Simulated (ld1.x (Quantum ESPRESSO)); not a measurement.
**Selenium: generating and testing an ultrasoft potential**

Aim: build the potential from the settings below, then test how well it stands in for the atom: other configurations, scattering, ghost states and the plane-wave cutoff that it needs.

The numbers are computed with ld1.x (Quantum ESPRESSO) 7.5 (LDA (PW92), scalar-relativistic, spin-unpolarised reference atom).

### 1 The atom and the settings

The settings as typed:

| Property | Result |
| --- | --- |
| element | selenium (Se, Z = 34) |
| type | ultrasoft |
| frozen core | [Ar] 3d10 |
| valence charge | 6 |
| reference configuration | 4s1.75 4p4.25 |
| partial waves | 4s (bound): rcut 1.45, rcutus 1.55 bohr; 4s channel at -0.45 Ry: rcut 1.45, rcutus 1.55 bohr; 4p (bound): rcut 1.55, rcutus 1.85 bohr; 4p channel at 0.9 Ry: rcut 1.55, rcutus 1.85 bohr; 4d channel at 0.1 Ry: rcut 1.25, rcutus 1.70 bohr; 4d channel at 2.35 Ry: rcut 1.25, rcutus 1.70 bohr |
| local potential | all-electron potential smoothed inside 1.45 bohr (lloc = -1) |
| core correction | a·sin(br)/r model core inside 1.40 bohr |
| augmentation charge | PSQ, inside the norm-conserving radii |

An earlier all-electron run gives the scale for the radii.

All-electron outer shells of the reference configuration (LDA (PW92), scalar-relativistic, ld1.x):

```
shell  level (eV)  outermost node (bohr)  outermost maximum (bohr)
   3p     -153.11                   0.21                      0.50
   3d      -53.79                      –                      0.45
   4s      -17.70                   0.70                      1.49
   4p       -6.81                   0.74                      1.80
```

### 2 The generation run

Input file Se.in:

```
 &input
   title='Se', zed=34., rel=1, dft='PW', iswitch=3,
   config='[Ar] 3d10 4s1.75 4p4.25 4d-2',
   nld=3, rlderiv=2.00, eminld=-3.0, emaxld=5.0, deld=0.02
 /
 &inputp
   pseudotype=3, tm=.true., lloc=-1, rcloc=1.45,
   nlcc=.true., rcore=1.40,
   which_augfun='PSQ', rmatch_augfun_nc=.true.,
   file_pseudopw='Se.UPF', file_wfcaegen='ae.wfc', file_wfcncgen='nc.wfc', file_beta='beta', file_chi='chi', file_wfcusgen='us.wfc'
 /
6
4S  1  0   1.75   0.00  1.45  1.55  0.0
4S  1  0   0.00  -0.45  1.45  1.55  0.0
4P  2  1   4.25   0.00  1.55  1.85  0.0
4P  2  1   0.00   0.90  1.55  1.85  0.0
4D  3  2  -2.00   0.10  1.25  1.70  0.0
4D  3  2  -2.00   2.35  1.25  1.70  0.0
 &test
   configts(1)='4s1.75 4p4.25'
 /
```

Command:

```bash
ld1.x < Se.in > Se.out
```

The output, Se.out (without the banner and most projector matrices):

```text
     Program LD1 v.7.5
     --------------------------- All-electron run ----------------------------

     Se
     scalar relativistic calculation

     atomic number is 34.00
     dft =PW   lsd =0 sic =0 latt =0  beta=0.20 tr2=1.0E-14
     Exchange-correlation= PW
                           (   1   4   0   0   0   0   0)
     mesh =1211 r(mesh) =  99.34906 a.u. xmin = -7.00 dx = 0.01250
     1 Ry =  13.60569312 eV, c = 137.03599908

     n l     nl                  e(Ry)          e(Ha)          e(eV)
     1 0     1S 1( 2.00)      -917.5626      -458.7813    -12484.0756
     2 0     2S 1( 2.00)      -117.9735       -58.9868     -1605.1113
     2 1     2P 1( 6.00)      -103.8772       -51.9386     -1413.3208
     3 0     3S 1( 2.00)       -15.6607        -7.8304      -213.0751
     3 1     3P 1( 6.00)       -11.2534        -5.6267      -153.1105
     3 2     3D 1(10.00)        -3.9533        -1.9766       -53.7873
     4 0     4S 1( 1.75)        -1.3007        -0.6504       -17.6971
     4 1     4P 1( 4.25)        -0.5006        -0.2503        -6.8111

     final scf error:  4.1E-15 reached in  29 iterations

     Etot =   -4853.378862 Ry,   -2426.689431 Ha,  -66033.583410 eV

     Ekin =    4950.758664 Ry,    2475.379332 Ha,   67358.503103 eV
     Encl =  -11706.203596 Ry,   -5853.101798 Ha, -159271.013756 eV
     Eh   =    2071.193695 Ry,    1035.596847 Ha,   28180.025807 eV
     Exc  =    -169.127625 Ry,     -84.563813 Ha,   -2301.098565 eV

     normalization and overlap integrals

     s(1S/1S) =  1.000000  <r> =   0.0441  <r2> =    0.0026  r(max) =   0.0287
     s(2S/2S) =  1.000000  <r> =   0.1962  <r2> =    0.0454  r(max) =   0.1651
     s(2P/2P) =  1.000000  <r> =   0.1713  <r2> =    0.0359  r(max) =   0.1318
     s(3S/3S) =  1.000000  <r> =   0.5752  <r2> =    0.3812  r(max) =   0.5021
     s(3P/3P) =  1.000000  <r> =   0.5904  <r2> =    0.4092  r(max) =   0.5021
     s(3D/3D) =  1.000000  <r> =   0.6309  <r2> =    0.4984  r(max) =   0.4487
     s(4S/4S) =  1.000000  <r> =   1.7841  <r2> =    3.6640  r(max) =   1.4898
     s(4P/4P) =  1.000000  <r> =   2.2840  <r2> =    6.1726  r(max) =   1.7970

     ------------------------ End of All-electron run ------------------------

     --------------------- Generating US pseudopotential ---------------------

      Generating local potential from pseudized AE potential:
      Matching radius rcloc =   1.4500

      Local pseudo, rcloc= 1.453 Estimated cut-off energy=    11.66 Ry

      Computing core charge for nlcc:

       r > 1.42 : true rho core
       r < 1.42 : rho core = a sin(br)/r    a=   2.16  b=   1.94

      Integrated core pseudo-charge :   1.97
      Wfc-us  4S rcutus= 1.566  Estimated cut-off energy=    18.41 Ry
      Wfc-us  4S rcutus= 1.566  Estimated cut-off energy=    19.78 Ry
      Wfc-us  4P rcutus= 1.866  Estimated cut-off energy=    21.65 Ry
      Wfc-us  4P rcutus= 1.866  Estimated cut-off energy=    24.71 Ry
      Wfc-us  4D rcutus= 1.688  Estimated cut-off energy=    36.10 Ry
      Wfc-us  4D rcutus= 1.688  Estimated cut-off energy=    38.90 Ry

     Q pseudized with Bessel functions
     Expected ecutrho=     248.3638 due to l1=  2   l2=  2

     ------------------- End of pseudopotential generation -------------------

     [... the all-electron block is printed once more ...]


     Computing logarithmic derivative in   1.99852
     Computing logarithmic derivative in   1.99852
     Computing the partial wave expansion
     R is outside the sphere for l=    0 j= 0.00
     R is outside the sphere for l=    0 j= 0.00
     R is outside the sphere for l=    1 j= 0.00
     R is outside the sphere for l=    1 j= 0.00
     R is outside the sphere for l=    2 j= 0.00
     R is outside the sphere for l=    2 j= 0.00

     ---------------------- Testing the pseudopotential ----------------------

     Se
     scalar relativistic calculation

     atomic number is 34.00   valence charge is  6.00
     dft =PW   lsd =0 sic =0 latt =0  beta=0.20 tr2=1.0E-14
     mesh =1211 r(mesh) =  99.34906 xmin = -7.00 dx = 0.01250

     n l     nl             e AE (Ry)        e PS (Ry)    De AE-PS (Ry)
     1 0     4S   1( 1.75)       -1.30072       -1.30072        0.00001
     2 1     4P   1( 4.25)       -0.50061       -0.50061        0.00000

     eps = 6.8E-15  iter =  3

     Etot =   -4853.378862 Ry,   -2426.689431 Ha,  -66033.583410 eV
     Etotps =   -20.462689 Ry,     -10.231345 Ha,    -278.409067 eV

     Ekin =       6.890398 Ry,       3.445199 Ha,      93.748645 eV
     Encl =     -40.335310 Ry,     -20.167655 Ha,    -548.789844 eV
     Ehrt =      15.276469 Ry,       7.638235 Ha,     207.846956 eV
     Ecxc =      -6.107465 Ry,      -3.053733 Ha,     -83.096299 eV
     (Ecc =      -1.683057 Ry,      -0.841528 Ha,     -22.899152 eV)
     Epseu=       3.813218 Ry,       1.906609 Ha,      51.881476 eV

     ---------------------- End of pseudopotential test ----------------------
```

It took 2 s on 1 thread of Intel Xeon 6975P-C, shared host. (Generation and the later configuration tests together.)

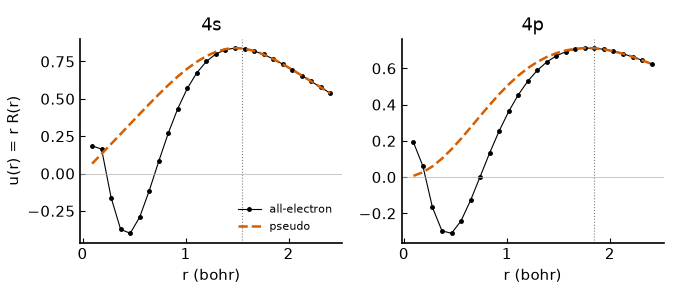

All-electron and pseudo partial waves (4s, 4p), with the matching radii dotted. The curves join 26 sampled radii, too few to resolve the innermost nodes.

### 3 Transferability test

Input file Se.test.in:

```
 &input
   title='Se', zed=34., rel=1, dft='PW', iswitch=2,
   config='[Ar] 3d10 4s1.75 4p4.25 4d-2'
 /
 &test
   file_pseudo='Se.UPF', nconf=10,
   configts(1)='4s1.75 4p4.25',
   configts(2)='4s2 4p4',
   configts(3)='4s2 4p3',
   configts(4)='4s2 4p2',
   configts(5)='4s2 4p0',
   configts(6)='4s2 4p3.5',
   configts(7)='4s0 4p6',
   configts(8)='4s1 4p4',
   configts(9)='4s1.75 4p4.25', lsdts(9)=1,
   configts(10)='4s2 4p4', lsdts(10)=1
 /
```

Command:

```bash
ld1.x < Se.test.in > Se.test.out
```

Se.test.out, the pseudopotential blocks:

```text
     ---------------------- Testing the pseudopotential ----------------------

     Se
     scalar relativistic calculation

     atomic number is 34.00   valence charge is  6.00
     dft =PW   lsd =0 sic =0 latt =0  beta=0.20 tr2=1.0E-14
     mesh =1211 r(mesh) =  99.34906 xmin = -7.00 dx = 0.01250

     n l     nl             e AE (Ry)        e PS (Ry)    De AE-PS (Ry)
     1 0     4S   1( 1.75)       -1.30072       -1.30072        0.00001
     2 1     4P   1( 4.25)       -0.50061       -0.50061        0.00000

     eps = 6.8E-15  iter =  3

     Etot =   -4853.378862 Ry,   -2426.689431 Ha,  -66033.583410 eV
     Etotps =   -20.462689 Ry,     -10.231345 Ha,    -278.409067 eV

     Ekin =       6.890398 Ry,       3.445199 Ha,      93.748645 eV
     Encl =     -40.335310 Ry,     -20.167655 Ha,    -548.789844 eV
     Ehrt =      15.276469 Ry,       7.638235 Ha,     207.846956 eV
     Ecxc =      -6.107465 Ry,      -3.053733 Ha,     -83.096299 eV
     (Ecc =      -1.683057 Ry,      -0.841528 Ha,     -22.899152 eV)
     Epseu=       3.813218 Ry,       1.906609 Ha,      51.881476 eV

     ---------------------- End of pseudopotential test ----------------------

     ---------------------- Testing the pseudopotential ----------------------

     Se
     [...]
     n l     nl             e AE (Ry)        e PS (Ry)    De AE-PS (Ry)
     1 0     4S   1( 2.00)       -1.28499       -1.28473       -0.00026
     2 1     4P   1( 4.00)       -0.48916       -0.48909       -0.00007

     eps = 5.3E-16  iter =  6

     Etot =   -4853.578345 Ry,   -2426.789173 Ha,  -66036.297513 eV
     Etotps =   -20.662160 Ry,     -10.331080 Ha,    -281.123002 eV
     dEtot_ae =      -0.199483 Ry
     dEtot_ps =      -0.199471 Ry,   Delta E=      -0.000012 Ry

     [...]
     ---------------------- End of pseudopotential test ----------------------

     ---------------------- Testing the pseudopotential ----------------------

     Se
     [...]
     n l     nl             e AE (Ry)        e PS (Ry)    De AE-PS (Ry)
     1 0     4S   1( 2.00)       -1.99031       -1.99091        0.00060
     2 1     4P   1( 3.00)       -1.14542       -1.14572        0.00031

     eps = 5.5E-16  iter =  7

     Etot =   -4852.769589 Ry,   -2426.384795 Ha,  -66025.293827 eV
     Etotps =   -19.853222 Ry,      -9.926611 Ha,    -270.116850 eV
     dEtot_ae =       0.609273 Ry
     dEtot_ps =       0.609467 Ry,   Delta E=      -0.000194 Ry

     [...]
     ---------------------- End of pseudopotential test ----------------------

     ---------------------- Testing the pseudopotential ----------------------

     Se
     [...]
     n l     nl             e AE (Ry)        e PS (Ry)    De AE-PS (Ry)
     1 0     4S   1( 2.00)       -2.78630       -2.78917        0.00286
     2 1     4P   1( 2.00)       -1.88919       -1.89091        0.00171

     eps = 1.5E-17  iter =  7

     Etot =   -4851.258877 Ry,   -2425.629438 Ha,  -66004.739535 eV
     Etotps =   -18.341366 Ry,      -9.170683 Ha,    -249.546992 eV
     dEtot_ae =       2.119986 Ry
     dEtot_ps =       2.121323 Ry,   Delta E=      -0.001338 Ry

     [...]
     ---------------------- End of pseudopotential test ----------------------

     ---------------------- Testing the pseudopotential ----------------------

     Se
     [...]
     n l     nl             e AE (Ry)        e PS (Ry)    De AE-PS (Ry)
     1 0     4S   1( 2.00)       -4.57100       -4.58488        0.01388  !
     2 1     4P   1( 0.00)       -3.56492       -3.57505        0.01012  !

     eps = 1.0E-17  iter =  7

     Etot =   -4845.840393 Ry,   -2422.920196 Ha,  -65931.017306 eV
     Etotps =   -12.911762 Ry,      -6.455881 Ha,    -175.673471 eV
     dEtot_ae =       7.538470 Ry
     dEtot_ps =       7.550927 Ry,   Delta E=      -0.012457 Ry

     [...]
     ---------------------- End of pseudopotential test ----------------------

     ---------------------- Testing the pseudopotential ----------------------

     Se
     [...]
     n l     nl             e AE (Ry)        e PS (Ry)    De AE-PS (Ry)
     1 0     4S   1( 2.00)       -1.62446       -1.62449        0.00003
     2 1     4P   1( 3.50)       -0.80469       -0.80472        0.00002

     eps = 4.5E-15  iter =  7

     Etot =   -4853.256075 Ry,   -2426.628037 Ha,  -66031.912797 eV
     Etotps =   -20.339857 Ry,     -10.169929 Ha,    -276.737856 eV
     dEtot_ae =       0.122788 Ry
     dEtot_ps =       0.122832 Ry,   Delta E=      -0.000044 Ry

     [...]
     ---------------------- End of pseudopotential test ----------------------

     ---------------------- Testing the pseudopotential ----------------------

     Se
     [...]
     n l     nl             e AE (Ry)        e PS (Ry)    De AE-PS (Ry)
     1 0     4S   1( 0.00)       -1.40336       -1.40526        0.00190
     2 1     4P   1( 6.00)       -0.57560       -0.57620        0.00060

     eps = 7.5E-15  iter = 11

     Etot =   -4851.954000 Ry,   -2425.977000 Ha,  -66014.197177 eV
     Etotps =   -19.036593 Ry,      -9.518297 Ha,    -259.006044 eV
     dEtot_ae =       1.424862 Ry
     dEtot_ps =       1.426096 Ry,   Delta E=      -0.001234 Ry

     [...]
     ---------------------- End of pseudopotential test ----------------------

     ---------------------- Testing the pseudopotential ----------------------

     Se
     [...]
     n l     nl             e AE (Ry)        e PS (Ry)    De AE-PS (Ry)
     1 0     4S   1( 1.00)       -2.05349       -2.05556        0.00207
     2 1     4P   1( 4.00)       -1.19504       -1.19602        0.00098

     eps = 4.2E-15  iter =  7

     Etot =   -4851.917898 Ry,   -2425.958949 Ha,  -66013.705982 eV
     Etotps =   -19.000791 Ry,      -9.500396 Ha,    -258.518932 eV
     dEtot_ae =       1.460964 Ry
     dEtot_ps =       1.461898 Ry,   Delta E=      -0.000934 Ry

     [...]
     ---------------------- End of pseudopotential test ----------------------

     ---------------------- Testing the pseudopotential ----------------------

     Se
     [...]
     n l     nl             e AE (Ry)        e PS (Ry)    De AE-PS (Ry)
     1 0     4S   1( 1.00)       -1.34400       -1.34605        0.00205
     2 1     4P   1( 3.00)       -0.54013       -0.54098        0.00085
     1 0     4S   2( 0.75)       -1.23865       -1.23559       -0.00305
     2 1     4P   2( 1.25)       -0.44506       -0.44363       -0.00143

     eps = 3.6E-16  iter =  9

     Etot =   -4853.426751 Ry,   -2426.713375 Ha,  -66034.234966 eV
     Etotps =   -20.511918 Ry,     -10.255959 Ha,    -279.078857 eV
     dEtot_ae =      -0.047888 Ry
     dEtot_ps =      -0.049229 Ry,   Delta E=       0.001340 Ry

     [...]
     ---------------------- End of pseudopotential test ----------------------

     ---------------------- Testing the pseudopotential ----------------------

     Se
     [...]
     n l     nl             e AE (Ry)        e PS (Ry)    De AE-PS (Ry)
     1 0     4S   1( 1.00)       -1.32539       -1.32682        0.00143
     2 1     4P   1( 3.00)       -0.52732       -0.52790        0.00058
     1 0     4S   2( 1.00)       -1.22498       -1.22209       -0.00288
     2 1     4P   2( 1.00)       -0.43370       -0.43241       -0.00129

     eps = 7.8E-15  iter =  8

     Etot =   -4853.624848 Ry,   -2426.812424 Ha,  -66036.930212 eV
     Etotps =   -20.709624 Ry,     -10.354812 Ha,    -281.768783 eV
     dEtot_ae =      -0.245985 Ry
     dEtot_ps =      -0.246935 Ry,   Delta E=       0.000949 Ry

     [...]
     ---------------------- End of pseudopotential test ----------------------
```

Energies count from the reference configuration 4s1.75 4p4.25; the error is all-electron less pseudo. Spin-polarised rows fill open shells by Hund's rule and count from the unpolarised reference.

| valence configuration | charge | ΔE all-electron (eV) | error AE − PS (meV) |
| --- | --- | --- | --- |
| 4s2 4p4 | 0 | -2.714 | -0.2 |
| 4s2 4p3 | +1 | 8.290 | -2.6 |
| 4s2 4p2 | +2 | 28.844 | -18 |
| 4s2 4p0 | +4 | 102.566 | -169 |
| 4s2 4p3.5 | +0.5 | 1.671 | -0.6 |
| 4s0 4p6 | 0 | 19.386 | -17 |
| 4s1 4p4 | +1 | 19.877 | -13 |
| 4s1.75 4p4.25 (spin-polarised) | 0 | -0.652 | +18 |
| 4s2 4p4 (spin-polarised) | 0 | -3.347 | +13 |

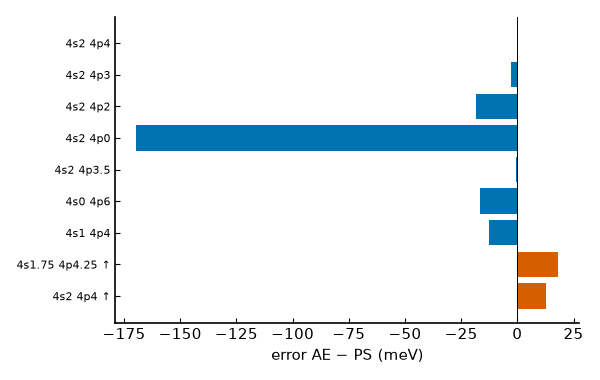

Error of the potential in each test configuration; ↑ marks spin-polarised tests.

### 4 Logarithmic derivatives

Taken from the files of the generation run. The phase is arctan(r·u′/u) with u = r·R, unwrapped, with energies in Ry. A pole is an energy at which the radial function vanishes at the test radius. The pseudo phase is shifted by a multiple of π to meet the all-electron one at the reference energy. Levels narrower than the energy grid can be missing from the poles. The last column is the largest difference on the grid between −1 and +1 Ry.

| channel | radius (bohr) | reference (Ry) | poles AE | poles PS | window around the reference with phases within 0.05 rad (Ry) | largest difference near zero (rad) |
| --- | --- | --- | --- | --- | --- | --- |
| s | 2.00 | -1.30 | 0.84 | 0.84 | the whole range | 0.000 |
| p | 2.00 | -0.50 | 2.46 | 2.45 | the whole range | 0.000 |
| d | 2.00 | 0.10 | none | -0.61 | above -0.6 | 3.130 |

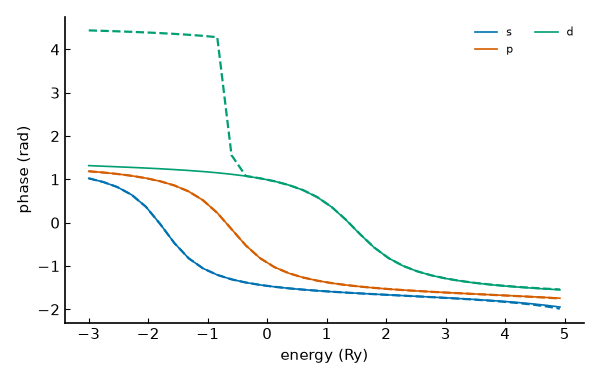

All-electron (solid) and pseudo (dashed) phases against energy.

### 5 Plane-wave convergence, by spherical Bessel functions

A separate test, outside the generator: the pseudo-atom's Hamiltonian at the reference potential is diagonalised in spherical Bessel functions j_l(qr) that vanish at 20 bohr, with q² up to the cutoff.

All-electron valence levels (Ry): 4s -1.3007, 4p -0.5006. The lowest levels of each channel (Ry) by cutoff; the last column sums, over occupied levels, occupation times the distance from the level at 400 Ry. A positive value at high cutoff is not a bound level.

```csv
cutoff (Ry),s #1,p #1,d #1,f #1,Σ f·Δε (mRy)
8,-1.2856,-0.4856,0.0680,0.1167,90.2
10,-1.2917,-0.4941,0.0680,0.1167,43.4
12,-1.2966,-0.4978,0.0680,0.1167,19.4
15,-1.2992,-0.4998,0.0680,0.1167,6.4
18,-1.3003,-0.5002,0.0680,0.1167,2.5
21,-1.3003,-0.5005,0.0680,0.1167,1.5
25,-1.3003,-0.5006,0.0680,0.1167,0.9
30,-1.3005,-0.5006,0.0680,0.1167,0.5
35,-1.3007,-0.5006,0.0679,0.1167,0.3
400,-1.3008,-0.5006,-0.5762,0.1167,0.0
```

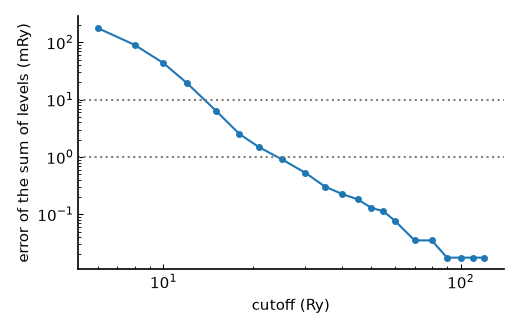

Occupation-weighted error of the valence levels against the cutoff; the dotted lines mark 10 and 1 mRy.

The sum stays within 10 mRy from 15 Ry and within 1 mRy from 25 Ry. The sum leaves out empty levels, which can need more. Ghost test: ghost state, bound below the all-electron valence or empty levels of the same l: d at -7.8 eV.

### 6 Results

| quantity | value |
| --- | --- |
| cutoffs for 10 and 1 mRy, occupied levels | 15 Ry and 25 Ry |
| bound ghosts | d at -7.84 eV |
| largest test error (AE − PS), unpolarised tests | -169 meV, for 4s2 4p0 |
| largest phase difference near zero energy, channels read | 3.130 rad |
| lowest eigenvalue of the overlap (Bessel basis) | 0.393 (s) |
| density cutoff estimated by the generator | 248 Ry |

In words: It has a bound ghost (d), a state that the atom doesn't have, and that rules the file out. The worst unpolarised test, 4s2 4p0, is off by 169 meV on 102.6 eV; by total energies transferability rates as fair for so large an energy. That test lies far up in energy; among those under 40 eV, nearer to bonding, the largest error is 18 meV. It counts as soft on the atom at that tolerance, with 15 Ry needed at the looser tolerance. Of the channels read, d scatters worst near zero energy, by up to 3.13 rad. A step near π is an extra or missing state, not a misfit of shape. The pseudo curves have a pole with no partner nearby in the atom's: d at -0.61 Ry.
